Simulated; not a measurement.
# CuFH, charge +1: a pair, distance and angle

Aim: map the energy of CuFH, charge +1 over two coordinates, and find its wells, ridges and stiffness.

The runs use an electronic-structure code; RKS r2SCAN0-D4/def2-TZVPD.

**1. Where the work starts**

3 atoms, charge 1, spin multiplicity 1.

Atoms are counted from 1 here; the program's logs count them from 0.

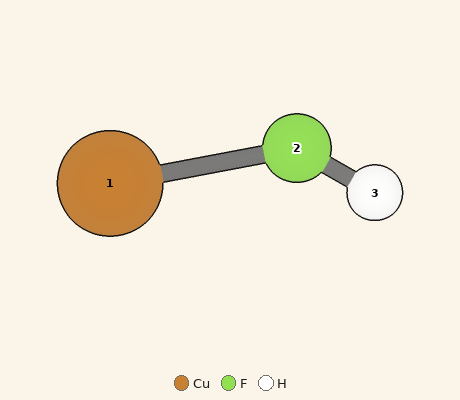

The starting geometry (copper orange, fluorine green, hydrogen white); atoms are numbered from 1 in the order of the file.

Coordinates:

```tsv
atom	x (Å)	y (Å)	z (Å)
Cu1	0.0109	0.0105	-1.5870
F2	0.1839	0.1754	0.3999
H3	-0.1947	-0.1860	1.1871
```

**2. The minimum at this level**

The input, input.yaml:

```yaml
crystal:
  periodic: [false, false, false]
  atoms:
    - { symbol: Cu, position_ang: [0.010852, 0.010481, -1.586974] }
    - { symbol: F, position_ang: [0.183866, 0.175444, 0.3999] }
    - { symbol: H, position_ang: [-0.194718, -0.186025, 1.187074] }
total_charge: 1
basis:
  gaussian: { orbitals: def2-TZVPD }
hamiltonian:
  xc: { name: r2SCAN0 }
  dispersion: d4
output:
  forces: true
relax:
  f_tol: 0.003
  max_steps: 120
```

Launch:

```console
dft run input.yaml --threads 1 --pin off --max-ram 2560MiB --backend cpu --events-out ev --progress --plain --runs-dir out
```

Standard output, shortened:

```text
Warning: RAYON_NUM_THREADS=1 ignored (pool sized by the plan → 1); use --threads N
[...]
Functional definition: r2SCAN0
[...]
796 factors; their error is unknown
[...]
mean field -47364.32559527 eV, -1740.6068609334 hartree, gradient 8.0e-6 eV, S^2 0.000000; 0 other end points of the search recorded, 0 dependent functions left out
[...]
reference -47364.32560643 eV, -1740.6068613434 hartree; 19, 19 occupied and 78, 78 virtual orbitals, 796 factors
relax step   1: F+E_penalty+E_count = -47364.33007259 eV  Δ(F+E_penalty+E_count) = +0.000e0 eV  max|allowed force component| = 7.732e-1 eV/Å  Δτ_max = 0.0000 Å  (29 SCF iters, accepted)
[...]
relax step   4: F+E_penalty+E_count = -47364.33755825 eV  Δ(F+E_penalty+E_count) = -2.697e-5 eV  max|allowed force component| = 3.322e-2 eV/Å  Δτ_max = 0.0014 Å  (33 SCF iters, accepted)
[...]
relax step   5: F+E_penalty+E_count = -47364.33762104 eV  Δ(F+E_penalty+E_count) = -6.278e-5 eV  max|allowed force component| = 1.822e-3 eV/Å  Δτ_max = 0.0030 Å  (34 SCF iters, accepted)
796 factors; their error is unknown
[...]
mean field -47364.33312036 eV, -1740.6071374753 hartree, gradient 8.1e-6 eV, S^2 0.000000; 1 other end points of the search recorded, 0 dependent functions left out
[...]
reference -47364.33313153 eV, -1740.6071378855 hartree; 19, 19 occupied and 78, 78 virtual orbitals, 796 factors
Total energy: -47364.33763220 eV, -1740.6073032823 hartree
Atom 0 at     0.010089     0.009753    -1.589567 Å, force     0.000070     0.000067    -0.001822 eV/Å
Atom 1 at     0.182518     0.174156     0.409469 Å, force     0.000011     0.000010     0.000445 eV/Å
Atom 2 at    -0.192607    -0.184009     1.180098 Å, force    -0.000081    -0.000077     0.001377 eV/Å
Dipole moment:    -0.178946    -0.170826     0.054811 e Å
```

Wall time 26 s (1 thread of Arm Neoverse V1, shared host); peak memory 0.17 GiB.

Relaxation path:

```tsv
step	energy from step 1 (eV)	largest force component (eV/Å)
1	0.0000	0.7732
2	-0.0068	0.2371
3	-0.0075	0.0299
4	-0.0075	0.0332
5	-0.0075	0.0018
```

Bond lengths before and after, largest changes first:

```tsv
bond	before (Å)	after (Å)	change (Å)
F2–H3	0.945	0.929	-0.016
Cu1–F2	2.001	2.013	+0.012
```

**3. Reference: HF by itself**

The input, input.yaml:

```yaml
crystal:
  periodic: [false, false, false]
  atoms:
    - { symbol: F, position_ang: [0.182518, 0.174156, 0.409469] }
    - { symbol: H, position_ang: [-0.192607, -0.184009, 1.180098] }
basis:
  gaussian: { orbitals: def2-TZVPD }
hamiltonian:
  xc: { name: r2SCAN0 }
  dispersion: d4
output:
  forces: true
```

Launch:

```console
dft run input.yaml --threads 1 --pin off --max-ram 2560MiB --backend cpu --events-out ev --progress --plain --runs-dir out
```

Standard output, shortened:

```text
Warning: RAYON_NUM_THREADS=1 ignored (pool sized by the plan → 1); use --threads N
[...]
[... 1 set-up line as earlier in the session ...]
[...]
248 factors; their error is unknown
[...]
mean field -2732.94598430 eV, -100.4339124657 hartree, gradient 9.3e-6 eV, S^2 0.000000; 0 other end points of the search recorded, 0 dependent functions left out
[...]
reference -2732.94599473 eV, -100.4339128491 hartree; 5, 5 occupied and 44, 44 virtual orbitals, 248 factors
Total energy: -2732.94649767 eV, -100.4339313318 hartree
Atom 0 at     0.182518     0.174156     0.409469 Å, force    -0.310209    -0.296184     0.637271 eV/Å
Atom 1 at    -0.192607    -0.184009     1.180098 Å, force     0.310209     0.296184    -0.637271 eV/Å
Dipole moment:    -0.155112    -0.148100     0.318652 e Å
```

Wall time 1.2 s (1 thread of Arm Neoverse V1, shared host); peak memory 0.076 GiB.

**4. Reference: Cu+ by itself**

The input, input.yaml:

```yaml
crystal:
  periodic: [false, false, false]
  atoms:
    - { symbol: Cu, position_ang: [0.010089, 0.009753, -1.589567] }
total_charge: 1
basis:
  gaussian: { orbitals: def2-TZVPD }
hamiltonian:
  xc: { name: r2SCAN0 }
```

Launch:

```console
dft run input.yaml --threads 1 --pin off --max-ram 2560MiB --backend cpu --events-out ev --progress --plain --runs-dir out
```

Standard output:

```text
Warning: RAYON_NUM_THREADS=1 ignored (pool sized by the plan → 1); use --threads N
Engine: dft, aarch64-unknown-linux-gnu
[... 1 set-up line as earlier in the session ...]
  parameter a = 0.25
  parameter k0 = 0.174
  parameter k1 = 0.065
  parameter a1 = 4.9479
  exchange = (1 - a)*r2scan_x(k0 = k0, k1 = k1, a1 = a1) + a*exact_x
  correlation = r2scan_c
323 factors; integrals over basis functions are off by at most 1.3e-4 eV
mean field evaluation 1: about -44599.0075 eV, gradient 2.1e2 eV
mean field evaluation 2: about -43770.3355 eV, gradient 6.1e2 eV
mean field evaluation 4: about -44628.7912 eV, gradient 4.8e1 eV
mean field evaluation 8: about -44630.3663 eV, gradient 2.1e-2 eV
mean field -44630.36630103 eV, -1640.1357100141 hartree, gradient 3.6e-5 eV, S^2 0.000000; 0 other end points of the search recorded, 0 dependent functions left out
reference -44630.36630960 eV, -1640.1357103292 hartree; 14, 14 occupied and 34, 34 virtual orbitals, 323 factors
Total energy: -44630.36630960 eV, -1640.1357103292 hartree
```

Run time: 1.3 s. Hardware: 1 thread of Arm Neoverse V1, shared host; peak memory 0.085 GiB.

**5. The grid**

First coordinate, distance F2···Cu1: 13 values from 1.691 to 4.291 Å. Second coordinate, turn of Cu1 about F2: 13 values from −90 to 90 °.

Nothing else is relaxed (both partners rigid). Energies count from the ion and the molecule far apart, frozen as in the relaxed pair, each in its own basis (no counterpoise correction).

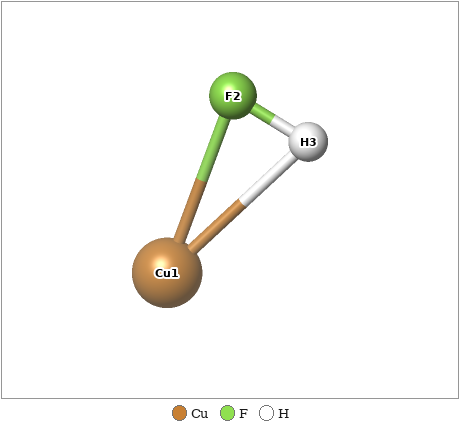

The geometry at distance F2···Cu1 = 2.064 Å, turn of Cu1 about F2 = 60°.

Below, 3 of the grid's runs; all are launched alike.

**6. Point distance F2···Cu1 = 2.064 Å, turn of Cu1 about F2 = 60°**

The input, input.yaml:

```yaml
crystal:
  periodic: [false, false, false]
  atoms:
    - { symbol: Cu, position_ang: [-1.18973, -1.135696, -0.403747] }
    - { symbol: F, position_ang: [0.182518, 0.174156, 0.409469] }
    - { symbol: H, position_ang: [-0.192607, -0.184009, 1.180098] }
total_charge: 1
basis:
  gaussian: { orbitals: def2-TZVPD }
hamiltonian:
  xc: { name: r2SCAN0 }
  dispersion: d4
output:
  forces: true
```

Launch:

```console
dft run input.yaml --threads 1 --pin off --max-ram 2560MiB --backend cpu --events-out ev --progress --plain --runs-dir out
```

Standard output, shortened:

```text
Warning: RAYON_NUM_THREADS=1 ignored (pool sized by the plan → 1); use --threads N
[...]
[... 1 set-up line as earlier in the session ...]
[...]
796 factors; their error is unknown
[...]
mean field -47363.80726047 eV, -1740.5878124807 hartree, gradient 2.0e-5 eV, S^2 0.000000; 0 other end points of the search recorded, 0 dependent functions left out
[...]
reference -47363.80727386 eV, -1740.5878129729 hartree; 19, 19 occupied and 78, 78 virtual orbitals, 796 factors
Total energy: -47363.81194363 eV, -1740.5879845834 hartree
Atom 0 at    -1.189730    -1.135696    -0.403747 Å, force    -0.006262    -0.005913    -0.659533 eV/Å
Atom 1 at     0.182518     0.174156     0.409469 Å, force    -0.771718    -0.736659    -0.141312 eV/Å
Atom 2 at    -0.192607    -0.184009     1.180098 Å, force     0.777980     0.742572     0.800846 eV/Å
Dipole moment:    -0.336504    -0.321240     0.173239 e Å
```

Run time: 4 s. Hardware: 1 thread of Arm Neoverse V1, shared host; peak memory 0.17 GiB.

Energy on the map's scale: −0.50 eV.

**7. Point distance F2···Cu1 = 2.454 Å, turn of Cu1 about F2 = −60°**

input.yaml, as its differences from that of step 6:

```diff
@@ -3,3 +3,3 @@
   atoms:
-    - { symbol: Cu, position_ang: [-1.18973, -1.135696, -0.403747] }
+    - { symbol: Cu, position_ang: [1.603872, 1.531109, -1.060412] }
     - { symbol: F, position_ang: [0.182518, 0.174156, 0.409469] }
```

Launch:

```console
dft run input.yaml --threads 1 --pin off --max-ram 2560MiB --backend cpu --events-out ev --progress --plain --runs-dir out
```

Standard output, shortened:

```text
Warning: RAYON_NUM_THREADS=1 ignored (pool sized by the plan → 1); use --threads N
[...]
[... 1 set-up line as earlier in the session ...]
[...]
796 factors; their error is unknown
[...]
mean field -47364.09966231 eV, -1740.5985580501 hartree, gradient 7.6e-5 eV, S^2 0.000000; 0 other end points of the search recorded, 0 dependent functions left out
[...]
reference -47364.09967410 eV, -1740.5985584833 hartree; 19, 19 occupied and 78, 78 virtual orbitals, 796 factors
Total energy: -47364.10492155 eV, -1740.5987513237 hartree
Atom 0 at     1.603872     1.531109    -1.060412 Å, force    -0.363316    -0.346856     0.391976 eV/Å
Atom 1 at     0.182518     0.174156     0.409469 Å, force     0.239577     0.228718    -0.199370 eV/Å
Atom 2 at    -0.192607    -0.184009     1.180098 Å, force     0.123738     0.118138    -0.192605 eV/Å
Dipole moment:     0.110193     0.105185     0.042034 e Å
```

Run time: 3.7 s. Hardware: 1 thread of Arm Neoverse V1, shared host; peak memory 0.16 GiB.

Energy on the map's scale: −0.79 eV.

**8. Point distance F2···Cu1 = 2.064 Å, turn of Cu1 about F2 = 0°**

input.yaml, as its differences from that of step 7:

```diff
@@ -3,3 +3,3 @@
   atoms:
-    - { symbol: Cu, position_ang: [1.603872, 1.531109, -1.060412] }
+    - { symbol: Cu, position_ang: [0.005737, 0.005603, -1.640028] }
     - { symbol: F, position_ang: [0.182518, 0.174156, 0.409469] }
```

Launch:

```console
dft run input.yaml --threads 1 --pin off --max-ram 2560MiB --backend cpu --events-out ev --progress --plain --runs-dir out
```

Standard output, shortened:

```text
Warning: RAYON_NUM_THREADS=1 ignored (pool sized by the plan → 1); use --threads N
[...]
[... 1 set-up line as earlier in the session ...]
[...]
796 factors; their error is unknown
[...]
mean field -47364.32721511 eV, -1740.6069204611 hartree, gradient 8.3e-6 eV, S^2 0.000000; 0 other end points of the search recorded, 0 dependent functions left out
[...]
reference -47364.32722638 eV, -1740.6069208754 hartree; 19, 19 occupied and 78, 78 virtual orbitals, 796 factors
Total energy: -47364.33185722 eV, -1740.6070910556 hartree
Atom 0 at     0.005737     0.005603    -1.640028 Å, force     0.018611     0.017745     0.217018 eV/Å
Atom 1 at     0.182518     0.174156     0.409469 Å, force    -0.030368    -0.028970    -0.192274 eV/Å
Atom 2 at    -0.192607    -0.184009     1.180098 Å, force     0.011757     0.011226    -0.024744 eV/Å
Dipole moment:    -0.180251    -0.172068     0.034602 e Å
```

Run time: 4.1 s. Hardware: 1 thread of Arm Neoverse V1, shared host; peak memory 0.17 GiB.

On the map this point reads −1.02 eV.

**9. The map**

169 points were computed. Energies in eV, from the ion and the molecule far apart, frozen as in the relaxed pair, each in its own basis (no counterpoise correction):

| turn of Cu1 about F2 (°) ↓, distance F2···Cu1 (Å) → | 1.691 | 1.771 | 1.903 | 2.064 | 2.250 | 2.454 | 2.676 | 2.914 | 3.165 | 3.429 | 3.705 | 3.993 | 4.291 |
| --- | --- | --- | --- | --- | --- | --- | --- | --- | --- | --- | --- | --- | --- |
| 90 | 2.14 | 1.50 | 0.85 | 0.45 | 0.27 | 0.21 | 0.20 | 0.21 | 0.22 | 0.22 | 0.21 | 0.19 | 0.17 |
| 75 | 0.95 | 0.51 | 0.10 | −0.11 | −0.16 | −0.13 | −0.08 | −0.02 | 0.03 | 0.06 | 0.07 | 0.08 | 0.07 |
| 60 | 0.32 | −0.05 | −0.37 | −0.50 | −0.49 | −0.40 | −0.30 | −0.21 | −0.14 | −0.09 | −0.05 | −0.03 | −0.01 |
| 45 | −0.08 | −0.41 | −0.68 | −0.77 | −0.71 | −0.60 | −0.47 | −0.35 | −0.26 | −0.20 | −0.15 | −0.11 | −0.09 |
| 30 | −0.32 | −0.63 | −0.87 | −0.92 | −0.85 | −0.72 | −0.57 | −0.45 | −0.35 | −0.28 | −0.22 | −0.18 | −0.15 |
| 15 | −0.44 | −0.74 | −0.96 | −1.00 | −0.92 | −0.78 | −0.63 | −0.51 | −0.40 | −0.33 | −0.27 | −0.22 | −0.19 |
| 0 | −0.49 | −0.77 | −0.99 | −1.02 | −0.93 | −0.80 | −0.66 | −0.53 | −0.43 | −0.36 | −0.30 | −0.25 | −0.22 |
| −15 | −0.49 | −0.77 | −0.98 | −1.01 | −0.93 | −0.80 | −0.66 | −0.54 | −0.45 | −0.37 | −0.31 | −0.27 | −0.23 |
| −30 | −0.48 | −0.76 | −0.97 | −1.00 | −0.91 | −0.79 | −0.66 | −0.54 | −0.45 | −0.38 | −0.32 | −0.28 | −0.24 |
| −45 | −0.48 | −0.76 | −0.96 | −0.99 | −0.91 | −0.79 | −0.66 | −0.54 | −0.45 | −0.38 | −0.32 | −0.28 | −0.24 |
| −60 | −0.49 | −0.77 | −0.97 | −1.00 | −0.92 | −0.79 | −0.66 | −0.54 | −0.45 | −0.38 | −0.32 | −0.27 | −0.24 |
| −75 | −0.49 | −0.78 | −0.98 | −1.02 | −0.93 | −0.80 | −0.66 | −0.54 | −0.44 | −0.36 | −0.31 | −0.26 | −0.22 |
| −90 | −0.47 | −0.76 | −0.98 | −1.01 | −0.93 | −0.79 | −0.65 | −0.52 | −0.42 | −0.34 | −0.28 | −0.24 | −0.20 |

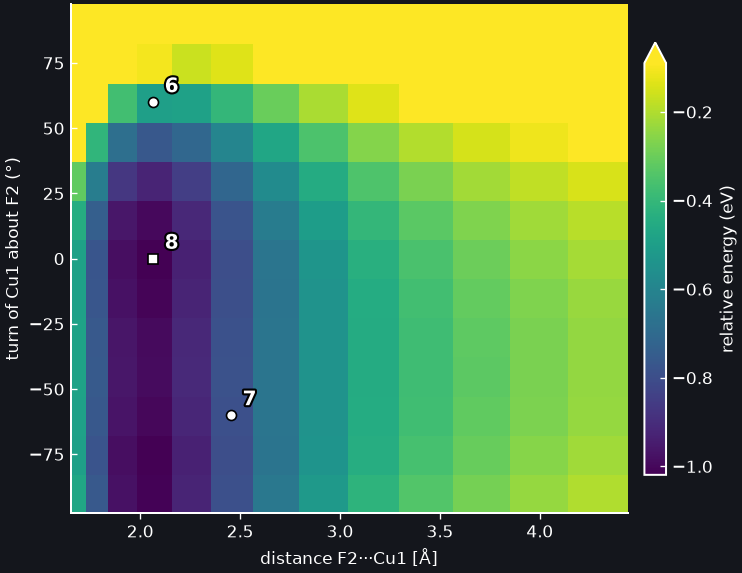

The map; numbers mark the steps of this session that print a point's run. In the figure: one coloured cell a grid point, one colour for all values above the top of the scale.

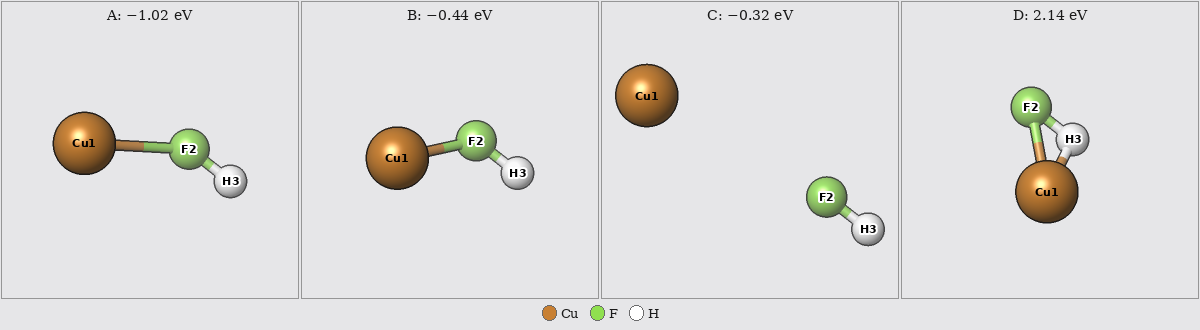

Structures on the grid, at one scale: A at distance F2···Cu1 = 2.064 Å, turn of Cu1 about F2 = 0°; B at distance F2···Cu1 = 1.691 Å, turn of Cu1 about F2 = 15°; C at distance F2···Cu1 = 3.705 Å, turn of Cu1 about F2 = −30°; D at distance F2···Cu1 = 1.691 Å, turn of Cu1 about F2 = 90°.

On the same grid, largest force on an atom (eV/Å):

```
turn of Cu1 about F2 (°) ↓, distance F2···Cu1 (Å) →  1.691  1.771  1.903  2.064  2.250  2.454  2.676  2.914  3.165  3.429  3.705  3.993  4.291
                                                 90   10.4    7.2    4.0    2.8    2.0    1.6    1.4    1.3    1.2    1.2    1.1    1.0    1.0
                                                 75    7.0    4.6    2.4    1.9    1.6    1.6    1.5    1.4    1.2    1.1    1.0    1.0    0.9
                                                 60    5.9    3.7    1.7    1.3    1.5    1.5    1.4    1.3    1.1    1.0    1.0    0.9    0.9
                                                 45    5.4    3.3    1.3    0.9    1.3    1.3    1.2    1.1    1.0    0.9    0.8    0.8    0.8
                                                 30    5.0    3.0    1.0    0.7    1.0    1.0    1.0    0.8    0.8    0.7    0.7    0.7    0.7
                                                 15    4.8    2.8    0.8    0.4    0.7    0.8    0.7    0.6    0.6    0.6    0.6    0.6    0.6
                                                  0    4.6    2.6    0.8    0.2    0.6    0.7    0.6    0.5    0.5    0.5    0.6    0.6    0.6
                                                −15    4.5    2.6    0.8    0.2    0.6    0.6    0.6    0.4    0.5    0.5    0.6    0.6    0.6
                                                −30    4.5    2.6    0.7    0.2    0.6    0.6    0.5    0.4    0.5    0.5    0.6    0.6    0.6
                                                −45    4.5    2.6    0.7    0.2    0.6    0.6    0.5    0.4    0.5    0.5    0.6    0.6    0.6
                                                −60    4.5    2.6    0.8    0.2    0.6    0.6    0.5    0.4    0.5    0.5    0.6    0.6    0.6
                                                −75    4.6    2.6    0.8    0.2    0.6    0.7    0.6    0.4    0.5    0.5    0.6    0.6    0.6
                                                −90    4.7    2.7    0.8    0.3    0.6    0.7    0.6    0.5    0.5    0.5    0.6    0.6    0.6
```

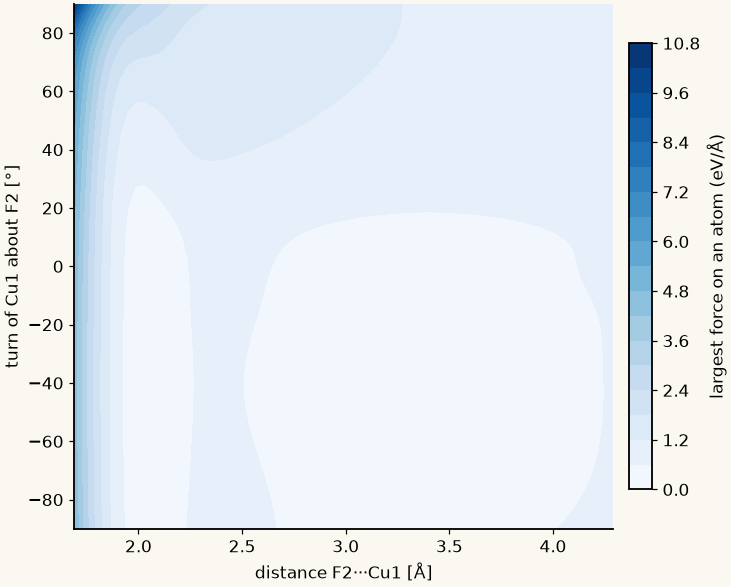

The largest force on an atom over the grid. In the figure: filled contours. Between grid points the surface is interpolated.

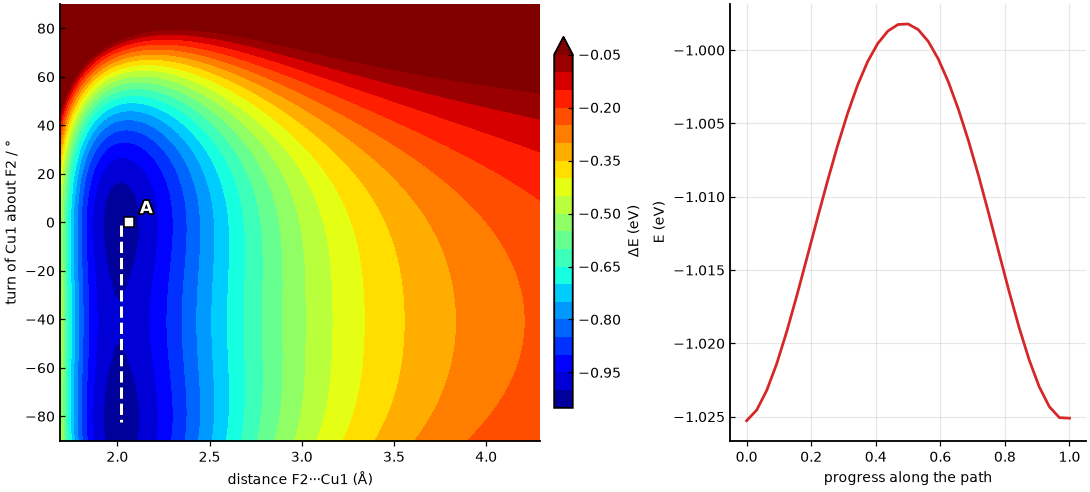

The easiest path on the interpolated surface, from its minimum near A. Drawn: filled contours, a line along the lowest path, one colour for all values above the top of the scale, the energy along the path at the right. Between grid points the surface is interpolated.

**10. Results**

```
                       quantity                                                                                                                                                        value
                   lowest point                                                                                             distance F2···Cu1 = 2.064 Å, turn of Cu1 about F2 = 0°, −1.02 eV
         highest computed point                                                                            distance F2···Cu1 = 1.691 Å, turn of Cu1 about F2 = 90°, 3.16 eV above the lowest
largest force on an atom (eV/Å)  0.2 at distance F2···Cu1 = 2.064 Å, turn of Cu1 about F2 = −45° to 10.4 at distance F2···Cu1 = 1.691 Å, turn of Cu1 about F2 = 90°; 0.2 at the lowest point
        time for the whole task                                                                                                                              12 min on 1 thread, shared host
```

In words: The lowest computed point is at distance F2···Cu1 = 2.064 Å, turn of Cu1 about F2 = 0°, −1.02 eV from the ion and the molecule far apart, frozen as in the relaxed pair, each in its own basis (no counterpoise correction); the map holds 2 wells of about this depth. The grid is coarse, so the true minimum lies between grid points and may sit elsewhere than the lowest one. No other kind of well shows on this grid. The highest computed point, distance F2···Cu1 = 1.691 Å, turn of Cu1 about F2 = 90°, lies 3.16 eV above the lowest. On the interpolated surface the easiest way out of the lowest well to the well at distance F2···Cu1 = 2.064 Å, turn of Cu1 about F2 = −75° passes a barrier of about 0.027 eV. Round the minimum the two coordinates are nearly uncoupled. Without a counterpoise correction the wells come out somewhat too deep.
